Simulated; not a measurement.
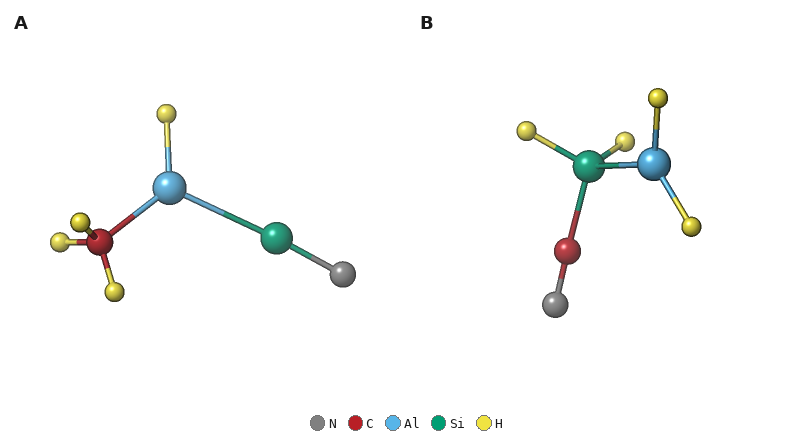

2 stationary structures of one formula. Geometries: PBE0-D4/def2-TZVP. Electronic energies: RHF-CCSD(T) (frozen core)/def2-TZVPP, without zero-point energy. No frequency run is at hand to confirm each as a minimum. Each is one conformer, not always the lowest.

**Rank them by energy, lowest first.**

B is lowest (C1); A lies 36.5 kcal/mol above it (Cs).

Time and hardware: of two timed runs behind this (CCSD(T)/def2-TZVPP), the shorter needed 46 s of wall time and the longer 55 s, on 2 threads of Arm Neoverse V1. Shared hosts; development build.
